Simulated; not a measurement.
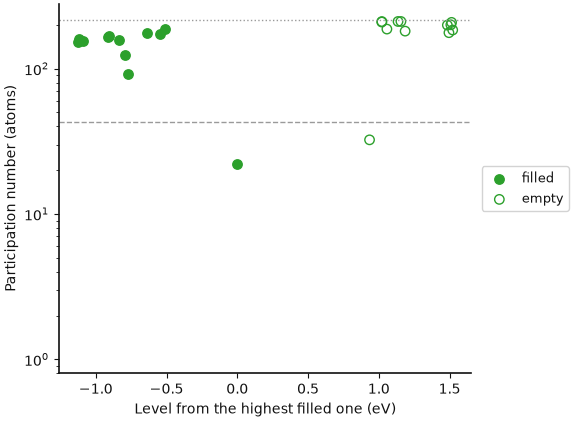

Levels near the gap of a 215-atom cell against the number of atoms over which each spreads (dotted: all atoms; dashed: a fifth of them). Host Si with P on a site of Si and a vacancy of Si.

The material is Si214P (defect cell), 215 atoms in the cell, cell charge −1 e; a = 16.30 Å, b = 16.30 Å, c = 16.30 Å, α = 90.00°, β = 90.00°, γ = 90.00°.

DFT, HSE06, PAW, plane waves, one k point, (0.25, 0.25, 0.25), 420 eV cutoff, Fermi-Dirac smearing of 0.01 eV.

Q: Which of these levels are localised (under the dashed line)?

A: 2 of the 24 levels shown spread over less than a fifth of the cell: 0.00 eV (filled, over about 22 atoms, mostly Si) and 0.93 eV (empty, over about 32 atoms, mostly Si).

Q: How far apart are the highest filled and the lowest empty level?

A: The lowest empty level lies 0.93 eV above the highest filled one.

One k point in a finite cell, so levels carry errors of tenths of an eV.

Time and hardware: the HSE06 single point behind this (215 atoms in its input) took 3.8 min on one NVIDIA H100 GPU, with 11 threads of AMD EPYC 7R13. The host was shared, and the program was a development build.
